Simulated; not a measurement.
CH3AlO2 (charge −1, doublet)

```yaml
atoms:
  - { symbol: C, position_ang: [0.9773, 2.8665, -0.3964] }
  - { symbol: Al, position_ang: [-0.3669, 1.6647, -1.7990] }
  - { symbol: O, position_ang: [-0.3819, 2.5632, -0.1994] }
  - { symbol: O, position_ang: [1.3574, 2.2617, -1.6080] }
  - { symbol: H, position_ang: [1.1362, 3.9748, -0.4374] }
  - { symbol: H, position_ang: [1.5937, 2.4677, 0.4501] }
  - { symbol: H, position_ang: [-0.5779, 0.0352, -1.7107] }
```

Geometry: r2SCAN-D4/def2-SVPD; the highest occupied orbital lies above zero, a sign that basis and functional describe the outermost electron poorly.

All numbers below come from an electronic-structure code, isolated molecule in a Gaussian basis; Kohn-Sham density functional theory, functional PBE0.

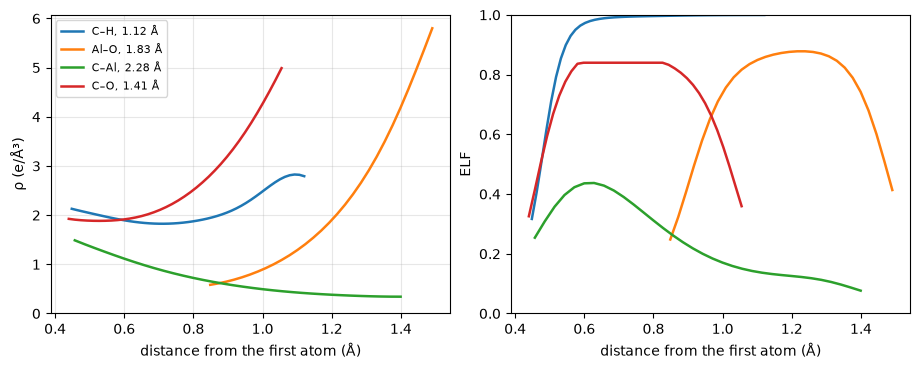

Figure 1. Electron density and ELF along straight lines between neighbouring atoms. The curves leave out the atomic cores.

**Compare the contacts.**

C–H (1.12 Å): ρ is about 1.9 e/Å³ halfway; the ELF climbs to about 1 towards the hydrogen, as it does in any bond to H: an ordinary covalent bond to hydrogen.
Al–O (1.83 Å): ρ is about 0.69 e/Å³ halfway; the ELF peaks at about 0.90 in the valence shell of O, 0.6 Å from its nucleus, and is about 0.50 at the midpoint.
C–Al (2.28 Å): the density is about 0.41 e/Å³ at the midpoint; the ELF is about 0.15 at the midpoint.
C–O (1.41 Å): the density is about 2.1 e/Å³ at the midpoint, with its minimum of 1.9 e/Å³ about 0.5 Å from C; the ELF peaks at about 0.85 between the atoms, as expected for a polar covalent bond.

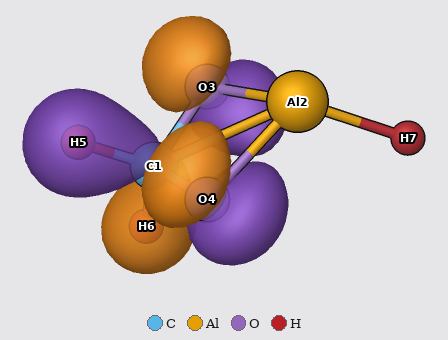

Figure 2. The HOMO−1 (α) at ±0.15 Å⁻³ᐟ² (orange and purple are the two phases), seen at an oblique angle.

**Where does this orbital lie, and at what energy?**

Its weight (Hirshfeld) is mainly on O4 (about 25 %), O3 (about 25 %), C1 (about 15 %), Al2 (about 15 %), H5 (about 10 %) and H6 (about 10 %). Its energy is −2.37 eV.

Run time: the run behind this (7 atoms in its input) took 24 s (wall time) on 2 threads of AMD EPYC (Zen 3). Command: `dft run input.yaml --threads 2 --pin off --max-ram 4350MiB --events-out events.jsonl --progress --plain --runs-dir runs`. The host was shared, so the time is rough. The program was a development build.
